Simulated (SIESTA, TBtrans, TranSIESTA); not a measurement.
# Green-function transport: Ir(111) with the stacking steps - + - + -, part 2 of 4

Aim: how much does the transmission of Ir(111) with the stacking steps - + - + - hang on the level of theory, and what does each level cost? The current runs along the third cell vector; the first and last atoms are layers of the leads.

SIESTA 5.4.2, TranSIESTA 5.4.2 and TBtrans 5.4.2; PBE, numerical atomic orbitals (DZP), PseudoDojo norm-conserving files converted to PSML; other levels are named step by step (the session's first sound run).

So far. Step 2 (The electrode): SIESTA lists orbital radii in bohr. The longest on the lead's atoms, 5.96 bohr, is 3.15 Å, so two such orbitals overlap up to 6.31 Å; the nearest atoms of layers two apart are 9.08 Å apart. The projectors of the pseudopotentials let the Hamiltonian reach a little farther than the overlap.

## (3) Self-consistent junction, 0 V, case PBE, DZP

This step: PBE, numerical atomic orbitals (DZP), PseudoDojo norm-conserving files converted to PSML; open system by non-equilibrium Green functions (TranSIESTA 5.4.2).

The scattering region is made self-consistent with the leads attached; the density comes from a contour in the complex plane, and the charge is free to flow in or out.

Contents of DEV.fdf:

```
SystemLabel DEV
NumberOfAtoms 18
NumberOfSpecies 1
%block ChemicalSpeciesLabel
  1 77 Ir
%endblock ChemicalSpeciesLabel
LatticeConstant 1.0 Ang
%block LatticeVectors
  2.736503 0.000000 0.000000
  1.368252 2.369881 0.000000
  0.000000 0.000000 40.218220
%endblock LatticeVectors
AtomicCoordinatesFormat Ang
%block AtomicCoordinatesAndAtomicSpecies
  0.000000 0.000000 1.117173 1
  1.368252 0.789960 3.351518 1
  2.736503 1.579921 5.585864 1
  0.000000 0.000000 7.820209 1
  1.368252 0.789960 10.054555 1
  2.736503 1.579921 12.288900 1
  1.368252 0.789960 14.523246 1
  2.736503 1.579921 16.757592 1
  1.368252 0.789960 18.991937 1
  2.736503 1.579921 21.226283 1
  1.368252 0.789960 23.460628 1
  2.736503 1.579921 25.694974 1
  0.000000 0.000000 27.929319 1
  1.368252 0.789960 30.163665 1
  2.736503 1.579921 32.398010 1
  0.000000 0.000000 34.632356 1
  1.368252 0.789960 36.866701 1
  2.736503 1.579921 39.101047 1
%endblock AtomicCoordinatesAndAtomicSpecies
XC.Functional GGA
XC.Authors PBE
PAO.BasisSize DZP
PAO.EnergyShift 0.01 Ry
PAO.SplitNorm 0.15
Mesh.Cutoff 300 Ry
ElectronicTemperature 300 K
Spin non-polarized
MaxSCFIterations 200
SCF.MustConverge true
SCF.DM.Tolerance 0.002
SCF.H.Tolerance 0.03 eV
TS.SCF.DM.Tolerance 0.0001
TS.SCF.H.Tolerance 2.205e-04 Ry
SCF.Mixer.Method Pulay
SCF.Mixer.Weight 0.05
SCF.Mixer.History 10
WriteMullikenPop 1
%block kgrid.MonkhorstPack
  10 0 0 0.0
  0 10 0 0.0
  0 0 2 0.0
%endblock kgrid.MonkhorstPack
%block TS.Elecs
  Left
  Right
%endblock TS.Elecs
%block TS.Elec.Left
  HS ELEC.TSHS
  DM-init bulk
  chemical-potential Left
  semi-inf-direction -A3
  electrode-position 1
  bulk true
  Eta 0.0001 eV
  Out-of-core true
  tbt.Out-of-core false
%endblock TS.Elec.Left
%block TS.Elec.Right
  HS ELEC.TSHS
  DM-init bulk
  chemical-potential Right
  semi-inf-direction +A3
  electrode-position end -1
  bulk true
  Eta 0.0001 eV
  Out-of-core true
  tbt.Out-of-core false
%endblock TS.Elec.Right
%block TS.ChemPots
  Left
  Right
%endblock TS.ChemPots
%block TS.ChemPot.Left
  mu V/2
  contour.eq
    begin
      C-Left
      T-Left
    end
%endblock TS.ChemPot.Left
%block TS.Contour.C-Left
  part circle
  from -120.0 eV + V/2 to -10 kT + V/2
  points 40
  method g-legendre
%endblock TS.Contour.C-Left
%block TS.Contour.T-Left
  part tail
  from prev to inf
  points 10
  method g-fermi
%endblock TS.Contour.T-Left
%block TS.ChemPot.Right
  mu -V/2
  contour.eq
    begin
      C-Right
      T-Right
    end
%endblock TS.ChemPot.Right
%block TS.Contour.C-Right
  part circle
  from -120.0 eV - V/2 to -10 kT - V/2
  points 40
  method g-legendre
%endblock TS.Contour.C-Right
%block TS.Contour.T-Right
  part tail
  from prev to inf
  points 10
  method g-fermi
%endblock TS.Contour.T-Right
TS.Elecs.Neglect.Principal true
TS.Contours.Eq.Pole 2.5 eV
%block TS.Contours.nEq
  neq
%endblock TS.Contours.nEq
%block TS.Contour.nEq.neq
  part line
  from -|V|/2 - 5 kT to |V|/2 + 5 kT
  delta 0.02 eV
  method mid-rule
%endblock TS.Contour.nEq.neq
Diag.ParallelOverK true
SaveElectrostaticPotential true
DM.UseSaveDM true
SolutionMethod transiesta
TS.Voltage 0 eV
TS.SCF.dQ.Converge false
TS.Contours.nEq.Eta 0.005 eV
```

Command:

```sh
$ OMP_NUM_THREADS=1 mpirun -n 4 siesta DEV.fdf > dzp.scf0.out
```

What it wrote:

```text
[set-up: chosen lines alone; mixer, timer, moment and ruler lines and repeats of a warning are left out throughout]
                           *  WELCOME TO SIESTA  *
reinit: Reading from file DEV.fdf
reinit: System Label: DEV
Semicore shell(s) with  8 electrons included in the valence for Ir
# WARNING: This information might be incomplete!
siesta: System type = bulk
initatomlists: Number of atoms, orbitals, and projectors:     18   342   576
redata: Spin configuration                          = none
redata: Mesh Cutoff                                 =   300.0000 Ry
redata: Max. number of SCF Iter                     =      200
Total number of electrons:   306.000000
siesta: k-grid: Number of k-points = 116
Electrode: Left has very few k-points in the semi-infinite direction, at least 20 is recommended.
ts: Voltage                                         =    0.0000 Volts
ts: Electronic temperature                          =  300.000000 K
ts: Solution method                                 =    BTD
ts:           >> Electrodes <<
ts: >> Left
ts:   Semi-infinite direction for electrode         = negative wrt. E3
ts:   Chemical shift                                =    0.000000 eV
ts:   Electronic temperature                        =  300.000000 K
ts:   Bulk H, S in electrode region                 =    T
ts: >> Right
ts:   Semi-infinite direction for electrode         = positive wrt. E3
ts:   Chemical shift                                =    0.000000 eV
ts:   Electronic temperature                        =  300.000000 K
ts:   Bulk H, S in electrode region                 =    T
ts:            >> Residual contour <<
ts:    Number of poles                              =   16
ts:          >> Equilibrium contour <<
 Left principal cell is perfect!
 Right principal cell is perfect!
Attempting to read DM, EDM from TSDE file... Failed...
Attempting to read DM from file... Failed...
transiesta: Initialization run using siesta
InitMesh: MESH = 30 x 30 x 432 = 388800
InitMesh: Mesh cutoff (required, used) =   300.000   318.877 Ry
[...]
iscf     Eharris(eV)        E_KS(eV)     FreeEng(eV)     dDmax    Ef(eV) dHmax(eV)
   scf:    1   -56672.974722   -56342.794028   -56342.833776  1.849878  0.810993 76.830836
   scf:    2   -38688.887712   -50626.717063   -50626.755945  0.716216 -1.199414**********
   scf:    3   -55670.926273   -56334.924334   -56334.966462  0.715339  0.618156 97.118291
   scf:    4   -56308.750987   -56323.359140   -56323.403346  0.034219  0.601418128.294175
   scf:    5   -56377.087090   -56365.964659   -56366.001128  0.197742 -0.430524 29.894833
   scf:    6   -56261.679129   -56339.935350   -56339.976682  0.327795 -2.256052137.689029
   scf:    7   -56382.360122   -56363.674848   -56363.717751  0.096048 -2.623729 94.935440
   scf:    8   -56366.988920   -56365.352848   -56365.395820  0.002686 -2.617101 90.547230
   scf:    9   -56388.182898   -56383.085964   -56383.131576  0.049547 -2.550864 15.198580
   scf:   10   -56383.611037   -56383.419244   -56383.465276  0.004940 -2.545823  9.996566
   scf:   11   -56383.615266   -56383.530288   -56383.576404  0.003076 -2.547995  7.287706
   scf:   12   -56383.660335   -56383.649068   -56383.695485  0.004202 -2.545071  0.602296
   scf:   13   -56383.640217   -56383.650536   -56383.697089  0.003632 -2.551675  0.929636
   scf:   14   -56383.634678   -56383.651782   -56383.698186  0.003664 -2.553712  1.958551
   scf:   15   -56383.658843   -56383.655448   -56383.701885  0.002378 -2.559460  1.760332
   scf:   16   -56383.646158   -56383.660960   -56383.707550  0.002679 -2.561983  1.171938
   scf:   17   -56383.663221   -56383.664141   -56383.710665  0.000557 -2.564676  0.155206
   scf:   18   -56383.664250   -56383.664230   -56383.710760  0.000399 -2.565088  0.020710
SCF Convergence by DM+H criterion
max |DM_out - DM_in|         :     0.0003988965
max |H_out - H_in|      (eV) :     0.0207100352
SCF cycle converged after 18 iterations
[...]
*  WELCOME TO TRANSIESTA  *
[...]
transiesta: Initializing bulk DM in electrodes.
[...]
transiesta: Charge distribution, target =    306.00000
Total charge                  [Q]  :    305.99845
Device                        [D]  :    203.50736
Left                          [E1] :    50.50633
Left                 / device [C1] :     0.49138
Right                         [E2] :    50.50633
Right                / device [C2] :     0.49338
Other                         [O]  :      0.49367
Excess charge                [dQ]  : -1.55323E-03
ts-q:         D        E1        C1        E2        C2         dQ
ts-q:   203.476    50.506     0.477    50.506     0.521 -0.194E-01
[...]
iscf     Eharris(eV)        E_KS(eV)     FreeEng(eV)     dDmax    Ef(eV) dHmax(eV)
ts-scf:    1   -62570.988300   -62571.375451   -62571.375451  0.015977 -2.565088  6.478075
ts-q:   204.480    50.506     0.673    50.506     0.141  0.801E+00
ts-scf:    2   -61993.618866   -62388.907952   -62388.907952  0.216424 -2.565088173.599226
ts-q:   203.198    50.506     0.527    50.506     0.461 -0.308E+00
ts-scf:    3   -62543.504519   -62568.719759   -62568.719759  0.181262 -2.565088 29.988959
ts-q:   203.566    50.506     0.521    50.506     0.480  0.728E-01
ts-scf:    4   -62572.578057   -62571.397166   -62571.397166  0.016754 -2.565088  6.146617
ts-q:   203.504    50.506     0.492    50.506     0.493 -0.517E-02
ts-scf:    5   -62570.915130   -62571.412915   -62571.412915  0.017580 -2.565088  1.715869
ts-q:   203.506    50.506     0.495    50.506     0.499  0.641E-02
ts-scf:    6   -62571.803154   -62571.609539   -62571.609539  0.003956 -2.565088  0.665115
ts-q:   203.505    50.506     0.495    50.506     0.498  0.308E-02
ts-scf:    7   -62571.530349   -62571.573438   -62571.573438  0.001016 -2.565088  0.301579
ts-q:   203.506    50.506     0.494    50.506     0.497  0.251E-02
ts-scf:    8   -62571.509583   -62571.542008   -62571.542008  0.000572 -2.565088  0.127165
ts-q:   203.507    50.506     0.494    50.506     0.495  0.188E-02
ts-scf:    9   -62571.496517   -62571.519747   -62571.519747  0.000743 -2.565088  0.043130
ts-q:   203.506    50.506     0.494    50.506     0.495  0.127E-02
ts-scf:   10   -62571.509565   -62571.515053   -62571.515053  0.000086 -2.565088  0.012225
ts-q:   203.506    50.506     0.494    50.506     0.495  0.107E-02
ts-scf:   11   -62571.505080   -62571.510192   -62571.510192  0.000135 -2.565088  0.016813
ts-q:   203.506    50.506     0.494    50.506     0.495  0.105E-02
ts-scf:   12   -62571.512570   -62571.511394   -62571.511394  0.000091 -2.565088  0.011149
ts-q:   203.506    50.506     0.494    50.506     0.495  0.120E-02
ts-scf:   13   -62571.518115   -62571.514662   -62571.514662  0.000165 -2.565088  0.007945
ts-q:   203.506    50.506     0.494    50.506     0.495  0.130E-02
ts-scf:   14   -62571.524661   -62571.519595   -62571.519595  0.000150 -2.565088  0.002489
ts-q:   203.506    50.506     0.494    50.506     0.495  0.142E-02
ts-scf:   15   -62571.524777   -62571.522112   -62571.522112  0.000037 -2.565088  0.003186
ts-q:   203.506    50.506     0.494    50.506     0.495  0.142E-02
ts-scf:   16   -62571.522449   -62571.522280   -62571.522280  0.000019 -2.565088  0.002810
SCF Convergence by DM+H criterion
max |DM_out - DM_in|         :     0.0000185744
max |H_out - H_in|      (eV) :     0.0028101675
     Q(TS) - Q(dev)          :     0.0014166924
SCF cycle converged after 16 iterations
[...]
siesta: E_KS(eV) =           -56383.7047
[...]
Max    0.272383    constrained
[...]
Max    0.152351    constrained
[...]
transiesta: Charge distribution, target =    306.00000
Total charge                  [Q]  :    306.00142
Device                        [D]  :    203.50633
Left                          [E1] :    50.50633
Left                 / device [C1] :     0.49391
Right                         [E2] :    50.50633
Right                / device [C2] :     0.49485
Other                         [O]  :      0.49367
Excess charge                [dQ]  :  1.41669E-03
[...]
siesta: Final energy (eV):
siesta:  Band Struct. =  -10170.852129
siesta:       Kinetic =   15733.842656
siesta:       Hartree =    6879.811285
siesta:         Edftu =       0.000000
siesta:       Eso     =       0.000000
siesta:    Ext. field =       0.000000
siesta:         Exch. =  -10028.937392
siesta:         Corr. =    -669.769902
siesta:     Bulk bias =       0.000000
siesta:   Exch.-corr. =  -10698.707294
siesta:  Ion-electron =  -32037.344802
siesta:       Ion-ion =  -36261.306570
siesta:       Ekinion =       0.000000
siesta: D3 dispersion =       0.000000
siesta:         Total =  -56383.704725
ts:         E-dN  =       0.000000
ts:     Band Stru =   -6781.759143
ts:       Kinetic =   10500.465615
ts:      Ion-elec =  -32991.785316
ts:         Total =  -62571.522280
siesta:         Fermi =      -2.565088
siesta: Atomic forces (eV/Ang):
siesta:      1    0.000000   -0.000000    0.000451
siesta:      2   -0.000004    0.000003    0.022866
siesta:      3    0.000000   -0.000004    0.224942
siesta:      4    0.000000   -0.000000    0.054330
siesta:      5   -0.000003    0.000003   -0.081366
siesta:      6   -0.000022   -0.000019   -0.124661
siesta:      7    0.000014    0.000015    0.152159
siesta:      8   -0.000005   -0.000010    0.010703
siesta:      9    0.000006    0.000010   -0.010794
siesta:     10   -0.000014   -0.000014   -0.152351
siesta:     11    0.000022    0.000019    0.125010
siesta:     12    0.000003   -0.000003    0.082478
siesta:     13    0.000001    0.000001   -0.083456
siesta:     14   -0.000002    0.000004    0.022810
siesta:     15    0.000001   -0.000004    0.048843
siesta:     16    0.000003    0.000002   -0.272383
siesta:     17   -0.000003    0.000003   -0.019168
siesta:     18    0.000003   -0.000003   -0.000455
siesta: ----------------------------------------
siesta:    Tot   -0.000000    0.000001   -0.000042
[...]
WARNING: BASIS_ENTHALPY and BASIS_HARRIS_ENTHALPY files are deprecated. They will be removed in future releases.
[...]
Mulliken Atomic Populations:
Atom #   charge [q] valence [e]  Species
     1     0.000000   17.000000  Ir
     2    -0.000009   17.000009  Ir
     3    -0.000109   17.000109  Ir
     4    -0.000075   17.000075  Ir
     5     0.007812   16.992188  Ir
     6    -0.008159   17.008159  Ir
     7    -0.000162   17.000162  Ir
     8     0.000071   16.999929  Ir
     9     0.000067   16.999933  Ir
    10    -0.000160   17.000160  Ir
    11    -0.008159   17.008159  Ir
    12     0.007847   16.992153  Ir
    13     0.000318   16.999682  Ir
    14    -0.000513   17.000513  Ir
    15     0.000406   16.999594  Ir
    16    -0.000590   17.000590  Ir
    17    -0.000000   17.000000  Ir
    18     0.000000   17.000000  Ir
--------------------
 Total    -0.001417
[...]
Job completed
Job completed
```

Wall time 3.3 min (4 MPI ranks of Arm Neoverse V1, shared host); peak memory 1 GiB.

Numbers from this step:

```
orbitals                         : 342
excess charge of the open region : 0.00142 e
```

The open region is not held to a fixed charge; it ends 0.0014 electron over neutrality, which is small.

## (4) Transmission at zero bias, case PBE, DZP

This step: PBE, numerical atomic orbitals (DZP), PseudoDojo norm-conserving files converted to PSML; open system by non-equilibrium Green functions (TBtrans 5.4.2).

T(E) comes from the Green function of the saved Hamiltonian with both leads attached, energy by energy.

Contents of TBT.fdf:

```
TS.Voltage 0 eV
%block TBT.k
  18 0 0 0.0
  0 18 0 0.0
  0 0 1 0.0
%endblock TBT.k
%block TBT.Contour.line
  from -1.02 eV to 1.02 eV
  delta 0.04 eV
  method mid-rule
%endblock TBT.Contour.line
TBT.T.Bulk true
TBT.DOS.Gf true
TBT.T.Eig 0
TBT.Elecs.Eta 0.0001 eV
%include DEV.fdf
```

Command:

```sh
$ OMP_NUM_THREADS=1 mpirun -n 4 tbtrans TBT.fdf > dzp.tbt0.out
```

What it wrote:

```text
[set-up: chosen lines alone; mixer, timer, moment and ruler lines and repeats of a warning are left out throughout]
                           *  WELCOME TO TBtrans  *
reinit: Reading from file TBT.fdf
reinit: System Label: DEV
tbt: Number of transport k-points = 164
tbt: Electronic temperature (reference)             =  300.0000 K
tbt: No applied bias
tbt:           >> Electrodes <<
tbt: >> Left
tbt:   Chemical shift                               =    0.000000 eV
tbt:   Electronic temperature                       =  300.000000 K
tbt:   Electrode self-energy imaginary Eta          =  0.1000E-03 eV
tbt: >> Right
tbt:   Chemical shift                               =    0.000000 eV
tbt:   Electronic temperature                       =  300.000000 K
tbt:   Electrode self-energy imaginary Eta          =  0.1000E-03 eV
ts:              >> TBtrans contour <<
 Left principal cell is perfect!
 Right principal cell is perfect!
Region (12): [A]-device
  [ 4 -- 15 ]
  [ 1 -- 3 ]
  [ 4 -- 5 ]
  [ 16 -- 18 ]
  [ 14 -- 15 ]
Region (7): [TRI] device region
tbt: [memory] sum of electrode and sparse: 9.628 MB
tbt: Estimated file size of DEV.TBT.nc: 11.018 MB
[...]
Currents (ensure entire Fermi function window):
Left -> Right, V [V] / I [A]:  0.00000     V /  0.00000     A
Left -> Right, V [V] / P [W]:  0.00000     V /  0.00000     W
```

Run time: 58 s. Hardware: 4 MPI ranks; peak memory 0.25 GiB.

This step gave:

```yaml
transmission_at_the_fermi_level: 1.307
open_channels_of_the_lead: 1.690
conductance: 1.309 G₀
conductance_per_area: 1.56e15 S/m²
```

One spin. Transmission against energy, zero at the Fermi level:

```
energy (eV)  transmission
     -1.000         0.865
     -0.800         0.932
     -0.640          1.03
     -0.600         0.979
     -0.400          1.03
     -0.200          1.11
      0.000          1.31
      0.200          1.32
      0.400          1.38
      0.440          1.43
      0.600          1.23
      0.680          1.32
      0.800          1.08
      1.000         0.713
```

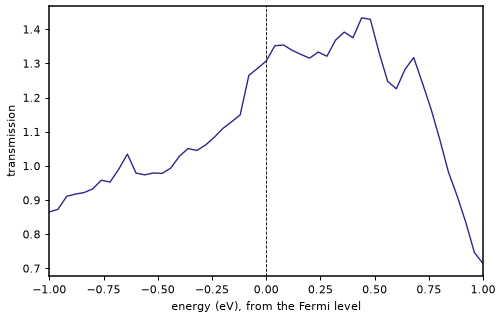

Transmission, plotted against energy.

At the mean Fermi level; k in fractions of b1, b2. Transmission by k, the first 40 of 164 rows:

```
      k1         k2    weight       t
 -0.4444  -2.11e-17  0.006173   1.404
 -0.3889   2.81e-19  0.006173  0.9922
 -0.3333  -1.37e-17  0.006173   1.986
 -0.2778   5.55e-18  0.006173   1.965
 -0.2222  -1.05e-17  0.006173   1.993
 -0.1667  -6.85e-18  0.006173   1.996
 -0.1111  -5.27e-18  0.006173   1.971
-0.05556  -2.64e-18  0.006173   1.923
       0          0  0.003086   1.843
     0.5   7.10e-18  0.003086   1.682
 -0.4444    0.05556  0.006173   1.035
 -0.3889    0.05556  0.006173   0.974
 -0.3333    0.05556  0.006173   2.546
 -0.2778    0.05556  0.006173   1.704
 -0.2222    0.05556  0.006173   1.902
 -0.1667    0.05556  0.006173   1.857
 -0.1111    0.05556  0.006173   1.887
-0.05556    0.05556  0.006173   1.916
       0    0.05556  0.006173   1.923
 0.05556    0.05556  0.006173   1.923
  0.1111    0.05556  0.006173   1.916
  0.1667    0.05556  0.006173   1.887
  0.2222    0.05556  0.006173   1.857
  0.2778    0.05556  0.006173   1.902
  0.3333    0.05556  0.006173   1.703
  0.3889    0.05556  0.006173   2.546
  0.4444    0.05556  0.006173   0.974
     0.5    0.05556  0.006173   1.035
 -0.4444     0.1111  0.006173  0.9902
 -0.3889     0.1111  0.006173  0.9344
 -0.3333     0.1111  0.006173   1.099
 -0.2778     0.1111  0.006173   1.859
 -0.2222     0.1111  0.006173   1.087
 -0.1667     0.1111  0.006173   1.669
 -0.1111     0.1111  0.006173   1.686
-0.05556     0.1111  0.006173   1.887
       0     0.1111  0.006173   1.971
 0.05556     0.1111  0.006173   1.916
  0.1111     0.1111  0.006173   1.971
  0.1667     0.1111  0.006173   1.887
```

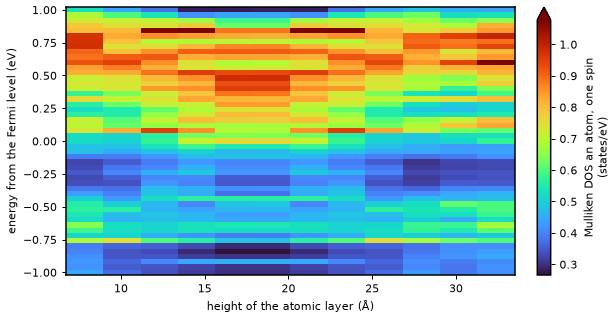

Mulliken DOS an atom, one spin over height of the atomic layer and energy from the Fermi level.

One spin. Table of open channels of the lead by energy, zero at the Fermi level:

```
energy (eV)  open channels of the lead
     -1.000                       1.54
     -0.880                       1.50
     -0.760                       1.57
     -0.640                       1.65
     -0.520                       1.63
     -0.400                       1.56
     -0.280                       1.45
     -0.160                       1.45
     -0.040                       1.58
      0.000                       1.69
      0.040                       1.69
      0.160                       1.87
      0.280                       1.75
      0.400                       1.86
      0.520                       2.04
      0.640                       2.02
      0.760                       1.86
      0.880                       1.56
      1.000                       1.16
```

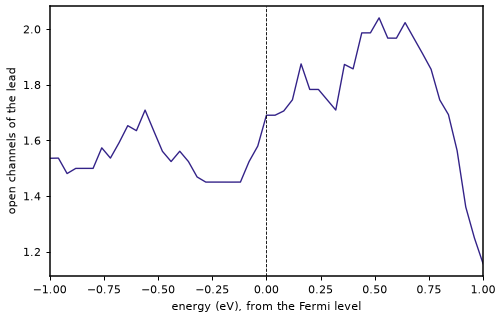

Open channels of the lead against energy.

One spin; device region. Table of density of states, device by energy, zero at the Fermi level; read off at these points:

```
energy (eV)  density of states, device (states/eV)
     -1.000                                   4.32
     -0.880                                   4.29
     -0.760                                   7.35
     -0.640                                   6.68
     -0.520                                   6.11
     -0.400                                   5.16
     -0.280                                   4.32
     -0.160                                   4.42
     -0.040                                   6.09
      0.000                                   7.18
      0.040                                   6.73
      0.080                                   9.36
      0.160                                   8.66
      0.280                                   7.90
      0.320                                   9.21
      0.400                                   9.41
      0.520                                   10.4
      0.640                                   10.3
      0.760                                   9.40
      0.840                                   11.3
      0.880                                   8.84
      1.000                                   4.68
```

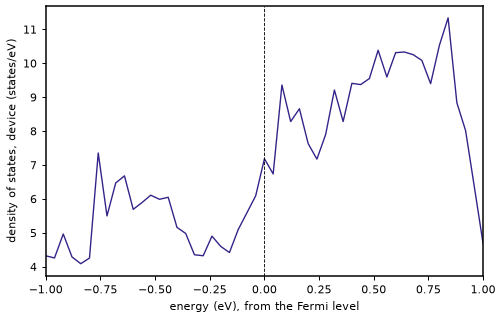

Density of states, device against energy.

The conductance is 1.31 G0. By hand: With G0 = 2e²/h = 77.48 µS, G = 1.31 × 77.48 µS = 101 µS, a resistance of 9.86 kΩ a cell. Per area that is a resistance of 6.4e-4 Ω µm², or 0.132 fΩ m² once the contact resistance of the lead's 1.650 channels (thermal mean) is taken off.

(Continued in part 3 of 4.)

[Logs are printed without paths, hosts, clocks, repeated set-up lines and the standing remarks that a program may print on its own settings, such as how far it seeks lower states.]

[Hosts, paths, dates, database ids (printed as entryN), source tags and the programs' standing remarks are cut or masked in the printed files.]

[The hand estimate by Mott's formula is printed only where it lies within 25 % of the full integral.]
